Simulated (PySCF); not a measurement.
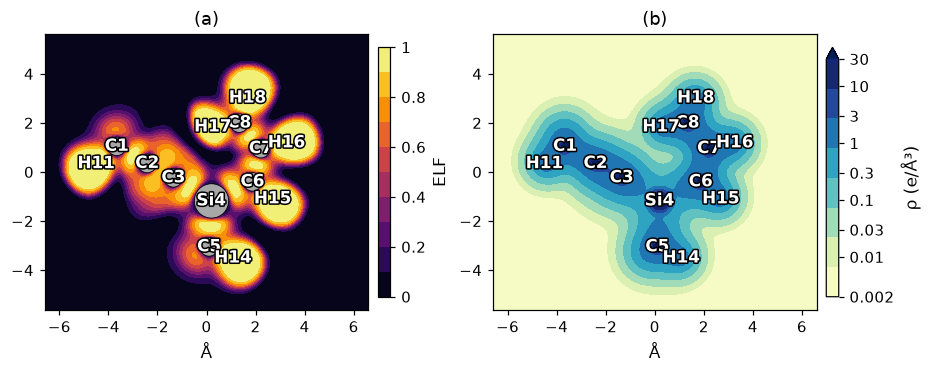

The picture shows: C7H10Si (charge +1, doublet). (a) ELF; (b) total electron density on the plane of atoms C5, Si4 and C6. Grey discs cover the atomic cores in the ELF map.

Geometry: GFN2-xTB.

The calculation used UKS B3LYP, pcH-1 on C H Si, non-relativistic, mean-field spin-orbit, GIAO (PySCF 2.14.0, density-fitted response routines).

```xyz
18

C     3.2626   -0.1754    1.3941
C     2.0337    0.1091    0.7287
C     0.9820    0.3392    0.1673
Si   -0.5610    0.7517   -0.6970
C    -0.6105    2.3231   -1.7236
C    -2.0842   -0.2822   -0.6312
C    -2.3033   -1.4839    0.0472
C    -1.3884   -2.1423    0.8131
H     3.0963   -0.2467    2.4691
H     3.6695   -1.1217    1.0370
H     3.9848    0.6173    1.1994
H     0.0923    2.2703   -2.5536
H    -0.3337    3.1911   -1.1273
H    -1.6012    2.5058   -2.1385
H    -2.9277    0.1001   -1.1986
H    -3.2898   -1.9210   -0.0519
H    -0.3900   -1.7615    0.9520
H    -1.6402   -3.0668    1.3020
```

Q: What does the map show?

A: The section cuts through C, Si and H sites. C–C (1.21 Å): ρ is about 2.7 e/Å³ halfway; the ELF peaks at about 0.85 between the atoms (a short, multiple covalent bond). C–Si (1.82 Å): ρ is about 0.98 e/Å³ halfway; the ELF peaks at about 0.95 between the atoms (a covalent bond). C–H (1.08 Å): ρ at the midpoint is about 2.1 e/Å³; the ELF climbs to about 1 towards the hydrogen, as it does in any bond to H: a covalent bond by its length. C–C (1.36 Å): ρ at the midpoint is about 2.2 e/Å³; the ELF peaks at about 0.95 between the atoms, as expected for a covalent bond. C–Si (1.88 Å): ρ at the midpoint is about 0.96 e/Å³; the ELF peaks at about 0.95 between the atoms, as expected for localised, covalent bonding.

The PySCF run behind this (18 atoms in its input) took 2.9 min on one thread of Arm Neoverse N1, with a peak memory of 1 GiB. The host was shared with other jobs, which can slow a run.
